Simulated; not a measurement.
**Band gap of PtSeS (1T monolayer) from density functionals to GW**

Wanted: a ladder of band gaps for PtSeS (1T monolayer), from density functionals to G0W0.

Method: density functionals, hybrids and G0W0, plane waves, PAW.

**1. The starting structure**

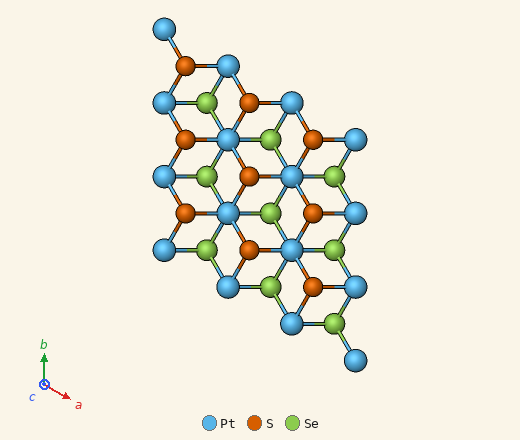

Start, viewed from above; platinum blue, sulfur orange, selenium green. 3×3×1 cells are drawn. Some periodic images of atoms are drawn too.

The cell holds 3 atoms: 1 Pt, 1 S and 1 Se. Cell: a = 3.593 Å, b = 3.593 Å, c = 28.200 Å, α = 90.0°, β = 90.0°, γ = 120.0°. Vacuum lies along c.

The structure was relaxed with LDA. The runs that relaxed it are not among those shown. Spin-orbit coupling is left out unless a step names it. The Coulomb interaction is cut off across the vacuum.

The logs state that the PAW files were generated under PBE.

**2. LDA on the 6×6×1 mesh**

Levels along a band path and on the mesh show where this functional puts the band edges.

This step: DFT, LDA, plane waves, PAW; PAW set soft_1.

Input file input.yaml:

```yaml
crystal:
  lattice:
    - [3.5927882683, 0.0, 0.0]
    - [-1.7963941341, 3.1114459108, 0.0]
    - [0.0, 0.0, 28.2]
  atoms:
    - { symbol: Pt, position: [0.0, 0.0, 0.5023654273] }
    - { symbol: S, position: [0.3333333333, 0.6666666667, 0.5443988322] }
    - { symbol: Se, position: [0.6666666667, 0.3333333333, 0.4556011678] }
  periodic: [true, true, false]
kpoints:
  mp_grid: { grid: [6, 6, 1] }
  band_path:
    path:
      - [0, 0, 0]
      - [0.5, 0, 0]
      - [0.3333333333333, 0.3333333333333, 0]
      - [0, 0, 0]
    npoints: 10
hamiltonian:
  xc: lda
  pseudopotentials: { kind: paw, paw: { folder: soft_1 }, xc_functional: pbe }
scf:
  occupations: { method: fermi_dirac, width: 0.02 }
  n_extra_bands: 5
output:
  eigenvalues: true
  write_density: true
  write_potential: true
  elf: true
  volumetric_format: npy
```

On the command line:

```console
$ dft run input.yaml --threads 4 --pin off --max-ram 17510MiB --backend cpu --events-out ev --progress --plain --runs-dir out
```

Numbers of over 12 decimals in the logs are rounded to 6 here.

Log:

```text
scf.n_extra_bands = 5 over 20 filled bands (N_el = 40.0): the run solves 25 bands
Engine: dft, aarch64-unknown-linux-gnu
Pseudopotentials: kind: paw
Pseudopotential: Pt, paw, valence charge 18, recommended cutoff 420 eV (normal), soft_1/Pt.paw
Pseudopotential: S, paw, valence charge 6, recommended cutoff 420 eV (normal), soft_1/S.paw
Pseudopotential: Se, paw, valence charge 16, recommended cutoff 420 eV (normal), soft_1/Se.paw
Functional definition: SPW92
  exchange = slater_x
  correlation = pw_c
Crystal: 3 atoms, lattice volume = 315.241 Å³
Basis set: ecut = 420 eV, 6059 PW (Γ)
Bands: 25, of which v1, the nominal top of the filled ones, is band 20 counted from 1 (19 counted from 0)
Symmetry: 6 space group operations
Space group: P3m1 (ITA 156), of the structure as read, at distance tolerance 6.8e-5 Å
k-points: 7 of 36 (time reversal used)
Non-local potential: Pt, projectors of the file, l = 0: 3, l = 1: 2, l = 2: 2, l = 3: 1
Non-local potential: S, projectors of the file, l = 0: 2, l = 1: 2, l = 2: 1
Non-local potential: Se, projectors of the file, l = 0: 2, l = 1: 2, l = 2: 3, l = 3: 1
PAW form: soft (Blöchl's): semilocal exchange-correlation on the pseudo side does not see the compensation charge
PAW frozen core: Pt, regenerated for the run's functional, and the local potential with it (the file was generated under x = pbe(κ = 0.804, μ = 0.219515), c = pbe(β = 0.066725))
PAW frozen core: S, regenerated for the run's functional, and the local potential with it (the file was generated under x = pbe(κ = 0.804, μ = 0.219515), c = pbe(β = 0.066725))
PAW frozen core: Se, regenerated for the run's functional, and the local potential with it (the file was generated under x = pbe(κ = 0.804, μ = 0.219515), c = pbe(β = 0.066725))
PAW one-centre angular grid: Pt, 590 points (default); XC on 64 Gauss nodes
PAW one-centre angular grid: S, 110 points (default); XC on 64 Gauss nodes
PAW one-centre angular grid: Se, 590 points (default); XC on 64 Gauss nodes
Initial density: superposition of atomic densities (neutral atoms: chi_scale 0, normalization atom)
Initial wavefunctions: pseudopotential atomic-orbital guess
Functional: x = slater, c = lda
SCF iter   1: F=—  HF=-18501.231116 eV  |F-HF|=—  |Δ(HF+E_count)|=         —  Δρ=3.92e-2  dr2=5.66e0  ethr=3.10e-3  ⟨swp⟩=15.4  Hψ=1430  notcnv=0
preconditioner: auto → none  [insulator: Δε(μ)=1.932 eV  Ē_g=9.794 eV  σ=0.020 eV  W_gap=1.00  n_scr=16 (ndim 8)  ℏωp=9.8 eV  f_vac=0.777  D(μ)=0.00/eV (n_scr^D=0)  ε∞_Penn≈2.0]
SCF iter   2: F=—  HF=-18502.324111 eV  |F-HF|=—  |Δ(HF+E_count)|=    1.09e0  Δρ=4.05e-2  dr2=1.41e1  ethr=3.10e-3  ⟨swp⟩=5.3  Hψ=591  notcnv=0  defer=7  recentre
SCF iter   3: F=—  HF=-18500.435073 eV  |F-HF|=—  |Δ(HF+E_count)|=    1.89e0  Δρ=1.52e-2  dr2=3.44e0  ethr=3.10e-3  ⟨swp⟩=5.4  Hψ=532  notcnv=0  defer=6
SCF iter   4: F=—  HF=-18500.113259 eV  |F-HF|=—  |Δ(HF+E_count)|=   3.22e-1  Δρ=1.08e-2  dr2=1.32e-1  ethr=3.10e-3  ⟨swp⟩=4.0  Hψ=360  notcnv=0  defer=7
SCF iter   5: F=—  HF=-18500.086564 eV  |F-HF|=—  |Δ(HF+E_count)|=   2.67e-2  Δρ=2.87e-3  dr2=1.44e-1  ethr=3.30e-4  ⟨swp⟩=4.7  Hψ=348  notcnv=0  defer=7
SCF iter   6: F=—  HF=-18500.072850 eV  |F-HF|=—  |Δ(HF+E_count)|=   1.37e-2  Δρ=8.07e-4  dr2=1.84e-3  ethr=3.30e-4  ⟨swp⟩=3.7  Hψ=232  notcnv=0  defer=7
SCF iter   7: F=—  HF=-18500.074290 eV  |F-HF|=—  |Δ(HF+E_count)|=   1.44e-3  Δρ=5.02e-4  dr2=8.04e-4  ethr=4.61e-6  ⟨swp⟩=3.4  Hψ=459  notcnv=0  defer=7
SCF iter   8: F=—  HF=-18500.074074 eV  |F-HF|=—  |Δ(HF+E_count)|=   2.16e-4  Δρ=3.01e-4  dr2=2.85e-4  ethr=2.01e-6  ⟨swp⟩=2.9  Hψ=252  notcnv=0  defer=7
SCF iter   9: F=—  HF=-18500.074011 eV  |F-HF|=—  |Δ(HF+E_count)|=   6.33e-5  Δρ=1.16e-4  dr2=8.88e-5  ethr=7.13e-7  ⟨swp⟩=3.0  Hψ=367  notcnv=0  defer=7
SCF iter  10: F=—  HF=-18500.074106 eV  |F-HF|=—  |Δ(HF+E_count)|=   9.48e-5  Δρ=4.26e-5  dr2=1.40e-5  ethr=2.22e-7  ⟨swp⟩=3.3  Hψ=316  notcnv=0  defer=7
SCF iter  11: F=—  HF=-18500.074102 eV  |F-HF|=—  |Δ(HF+E_count)|=   3.42e-6  Δρ=6.21e-6  dr2=2.07e-7  ethr=3.50e-8  ⟨swp⟩=3.4  Hψ=366  notcnv=0  defer=7
SCF iter  12: F=-18500.074102 eV  HF=-18500.074102 eV  |F-HF|=2.50e-8  |Δ(HF+E_count)|=   8.17e-8  Δρ=2.18e-6  dr2=2.92e-8  ethr=2.50e-10  ⟨swp⟩=18.4  Hψ=819  notcnv=0
SCF 1 converged in 12 iterations: F = -18500.074102 eV  dr2 = 2.92e-8
[...]
NSCF: frozen V_eff on 31 k-points
WARN: The output density's exchange-correlation potential varies sharply where the density is thin. Do not read a vacuum level from v_tot or v_xc, or from such a field of the output density. On a cell that repeats whose density bears no net charge and no dipole along the vacuum's axis use v_es (v_loc + v_h of the components); under efield.dipole_correction with no amplitude use v_es + v_field, which holds any externa [...]
SCF converged after 12 iterations
Free energy (F): -18500.074102 eV
Harris-Foulkes:  -18500.074102 eV  (|F-HF|=2.50e-8)
Internal energy: -18500.074102 eV  (E = F + TS)
E sigma→0 (E₀):  -18500.074102 eV
Fermi energy:    -5.320418 eV
--- Per-component energies (eV) ---
  E_band       = -1345.783194
  E_kinetic    = 814.205404
  E_local      = -81017.792451  (includes V_loc(G=0)·N_el)
  E_nonlocal   = -103.853679
  E_hartree    = 39967.736295
  E_xc         = -403.950419
  E_vxc        = -444.595357  (∫ρ·V_xc dr)
  E_paw        = -11829.750118  (= ΣΔE_a)
  E_vpaw       = -529.235062  (= ΣTr[D̂ρ^β])
  E_aug_tail   = 0.000731  (compensation charges beyond the density's cutoff)
  E_ewald      = 34070.495671
  E_core_change = 2.834466  (= ΣΔE_core)
  E_smearing   = -0.000000  (= −TS)
  E_closure    = -0.000000  (closes the sum)
  Σ components = -18500.074102   (vs F -18500.074102, Δ=0.00e0)
--- Band table (eV; the first three rows and the last of 7) ---
  k-point 0: bands = [... 16 lower, -7.4074, -6.8215, -6.3280, -6.3280, -2.9518, -2.9518, -1.3523 (-1.3525°), -0.6138, ... 1 higher]
  k-point 1: bands = [... 16 lower, -8.1327, -6.6395, -6.3379, -6.1889, -4.3547, -3.3265, -0.6303 (-0.6315°), 0.1249, ... 1 higher]
  k-point 2: bands = [... 16 lower, -8.5444, -7.5708, -7.1048, -6.7134, -4.2285, -3.3767, -0.9377, 0.6427, ... 1 higher]
  k-point 6: bands = [... 16 lower, -9.0207, -8.4810, -7.2371, -6.9501, -4.4939, -3.9769, 0.2955, 2.2315, ... 1 higher]
  ° read free of the cell's end (the report's vacuum.weakly_bound_levels)
```

It took 4.8 s on 4 threads of Arm Neoverse V2, shared host; peak memory 0.56 GiB.

The column dr2 measures how far the density is from self-consistency, as an energy; F and HF (Harris–Foulkes) agree once it is small.

This step gave:

```yaml
filled_bands: 20
gap: 1.503 eV
valence_top_at: k = (0.133, 0.133, 0.000)
conduction_bottom_at: k = (0.250, 0.000, 0.000)
least_direct_gap: 1.631 eV
cell_height: 28.20 Å
thickness_between_outer_atoms: 2.504 Å
ionisation_potential_top_face: 6.514 eV
electron_affinity_top_face: 5.011 eV
```

Over mesh and path the gap is 1.503 eV, from k = (0.133, 0.133, 0.000) to k = (0.250, 0.000, 0.000). The least direct gap found is 1.631 eV, at k = (0.200, 0.000, 0.000). On the 6×6×1 mesh alone the same run gives 1.684 eV, so that mesh misses an edge of LDA: 1.684 − 1.503 = +0.181 eV. The program's warnings for this run: xc potential rough in thin density.

**3. LDA+SOC on the 6×6×1 mesh**

This run has two-component orbitals with spin-orbit coupling.

This step: DFT, LDA with spin-orbit coupling, plane waves, PAW; PAW set soft_1.

Input file input.yaml:

```yaml
crystal:
  lattice:
    - [3.5927882683, 0.0, 0.0]
    - [-1.7963941341, 3.1114459108, 0.0]
    - [0.0, 0.0, 28.2]
  atoms:
    - { symbol: Pt, position: [0.0, 0.0, 0.5023654273] }
    - { symbol: S, position: [0.3333333333, 0.6666666667, 0.5443988322] }
    - { symbol: Se, position: [0.6666666667, 0.3333333333, 0.4556011678] }
  periodic: [true, true, false]
kpoints:
  mp_grid: { grid: [6, 6, 1] }
  band_path:
    path:
      - [0.0, 0.0, 0.0]
      - [0.5, 0.0, 0.0]
      - [0.3333333333, 0.3333333333, 0.0]
      - [0.1333333333, 0.1333333333, 0.0]
      - [0.25, 0.0, 0.0]
      - [0.2, 0.0, 0.0]
    npoints: 1
hamiltonian:
  xc: lda
  pseudopotentials: { kind: paw_fr, paw: { folder: soft_1 }, xc_functional: pbe }
scf:
  occupations: { method: fixed }
  n_extra_bands: 10
magnetization:
  noncollinear: true
  spin_orbit: true
output:
  eigenvalues: true
```

Log:

```text
[...]
non-collinear run that drives no moment, with spin-orbit: no starting moment large enough to seed its density (crystal.atoms[].spin), no starting occupations that ask for one, no magnetisation constraint and no magnetic field, so the semilocal B_xc is pinned to zero
Crystal: 3 atoms, lattice volume = 315.241 Å³
Basis set: ecut = 420 eV, 6059 PW (Γ)
Bands: 50, of which v1, the nominal top of the filled ones, is band 40 counted from 1 (39 counted from 0)
Symmetry: 6 space group operations + 6 with time reversal
[...]
k-points: 7 of 36 (time reversal used)
Projection manifold: j_resolved (fully-relativistic pseudo-atomic orbitals)
[...]
site 1: m = (+0.0000, +0.0000, +0.0000) μB, |m| = 0.0000 μB  (R = 0.99 Å)
  site 2: m = (+0.0000, +0.0000, +0.0000) μB, |m| = 0.0000 μB  (R = 1.01 Å)
Free energy (F): -18533.554992 eV
[...]
Internal energy: -18533.554992 eV  (E = F + TS)
E sigma→0 (E₀):  -18533.554992 eV
Fermi energy:    -6.040035 eV
[...]
--- Band table (eV; the first three rows and the last of 7) ---
  k-point 0: bands = [... 36 lower, -6.4964, -6.4964, -6.1777, -6.1777, -3.0250, -3.0250, -2.8751, -2.8751, ... 6 higher]
  k-point 1: bands = [... 36 lower, -6.4871, -6.3167, -6.1262, -6.0743, -4.3585, -4.3292, -3.3248, -3.3157, ... 6 higher]
  k-point 2: bands = [... 36 lower, -7.1736, -7.0737, -6.6802, -6.5569, -4.2246, -4.1900, -3.3748, -3.3685, ... 6 higher]
  k-point 6: bands = [... 36 lower, -7.2857, -7.1522, -7.0177, -6.8400, -4.4767, -4.4761, -4.0086, -3.9061, ... 6 higher]
  ° read free of the cell's end (the report's vacuum.weakly_bound_levels)
  °? not known for the slab's own: over its row's bound_up_to_ev there, or no deeper under its free states than its continued_xc_part_ev in size
[key lines of the parts left out:]
SCF converged after 13 iterations
Magnetization: |M| = 0.0000 μB,  M = (+0.0000, +0.0000, +0.0000) μB
```

Elapsed: 16 s, on 4 threads; peak memory 1.4 GiB; 60 s of CPU time.

This step gave:

```yaml
gap: 1.352 eV
valence_top_at: k = (0.133, 0.133, 0.000)
conduction_bottom_at: k = (0.250, 0.000, 0.000)
least_direct_gap: 1.499 eV
cell_height: 28.20 Å
thickness_between_outer_atoms: 2.504 Å
ionisation_potential_top_face: 6.370 eV
electron_affinity_top_face: 5.017 eV
```

Over mesh and listed points the gap is 1.352 eV, from k = (0.133, 0.133, 0.000) to k = (0.250, 0.000, 0.000). The least direct gap found is 1.499 eV, at k = (0.200, 0.000, 0.000). On the 6×6×1 mesh alone the same run gives 1.563 eV, so that mesh misses an edge of LDA+SOC: 1.563 − 1.352 = +0.211 eV. LDA+SOC against LDA: 1.352 − 1.503 = −0.151 eV, with the same mesh, set of files (read in its fully relativistic form for the spin-orbit run) and cutoff, and both edges at the same k points. The spin-orbit run sees mesh and listed points alone, so its gap is an upper bound: the coupling can move an edge off these points, the more so as this crystal has no centre of inversion, and the change over the zone, its sign included where it is small, is not known.

**4. HSE06 on the 6×6×1 mesh**

HSE06 mixes in a quarter of exact exchange at short range.

This step: DFT, HSE06, plane waves, PAW; PAW set soft_1.

input.yaml, as its differences from that of step 3:

```diff
@@ -22,10 +22,7 @@
 hamiltonian:
-  xc: lda
-  pseudopotentials: { kind: paw_fr, paw: { folder: soft_1 }, xc_functional: pbe }
+  xc: hse06
+  pseudopotentials: { kind: paw, paw: { folder: soft_1 } }
 scf:
   occupations: { method: fixed }
-  n_extra_bands: 10
-magnetization:
-  noncollinear: true
-  spin_orbit: true
+  n_extra_bands: 5
 output:
```

Log:

```text
[...]
davidson cushion auto → on  (no smearing: the cushion is to keep the highest requested band from converging to the state above it; pin scf.eigensolver.cushion to override)
Crystal: 3 atoms, lattice volume = 315.241 Å³
Basis set: ecut = 420 eV, 6059 PW (Γ)
Bands: 25, of which v1, the nominal top of the filled ones, is band 20 counted from 1 (19 counted from 0)
Symmetry: 6 space group operations
[...]
k-points: 7 of 36 (time reversal used)
[...]
k-point 0: bands = [... 16 lower, -8.0931, -7.1737, -6.6105, -6.6105, -2.4603, -2.4603, -0.9547, -0.1544, ... 1 higher]
  k-point 1: bands = [... 16 lower, -8.8429, -7.0382, -6.7185, -6.6201, -3.9202, -2.8253, -0.3978, 0.3857, ... 1 higher]
  k-point 2: bands = [... 16 lower, -9.3514, -8.1828, -7.6445, -7.2011, -3.7717, -2.8619, -0.1861, 0.9735, ... 1 higher]
  k-point 6: bands = [... 16 lower, -10.1019, -9.0429, -7.9975, -7.7184, -4.0337, -3.4394, 1.1778, 2.9125, ... 1 higher]
  the weakly bound empty levels are not read free of the cell's end (exact_exchange)
[key lines of the parts left out:]
Free energy (F): -18901.120587 eV
Fermi energy:    -6.605009 eV
```

The job ended after 88 s (4 threads; peak memory 4.3 GiB).

This step gave:

* gap: 2.346 eV
* valence top at: k = (0.133, 0.133, 0.000)
* conduction bottom at: k = (0.250, 0.000, 0.000)
* least direct gap: 2.485 eV
* ionisation potential (top face): 6.949 eV
* electron affinity (top face): 4.603 eV
* exact-exchange fraction: 0.25

Over mesh and listed points the gap is 2.346 eV, from k = (0.133, 0.133, 0.000) to k = (0.250, 0.000, 0.000). The least direct gap found is 2.485 eV, at k = (0.200, 0.000, 0.000). On the 6×6×1 mesh alone the same run gives 2.571 eV, so that mesh misses an edge of HSE06: 2.571 − 2.346 = +0.225 eV. HSE06 against LDA: 2.346 − 1.503 = +0.843 eV, with the same mesh, files and cutoff, and both edges at the same k points.

(Part 1 of 2 ends here.)

[Paths, hosts, dates, memory and timing lines, banners, echoed tables and standing remarks are left out of the program output.]

[Logs are printed without paths, hosts, clocks, repeated set-up lines and the standing remarks that a program may print on its own settings, such as how far it seeks lower states.]

[Runs of the session that timed out or met a known fault of the program may be left out.]

[Cells called generated may have been cut or substituted from an entry of the Crystallography Open Database or the Materials Project.]

[Hosts, paths, dates, database ids (printed as entryN), source tags and the programs' standing remarks are cut or masked in the printed files.]
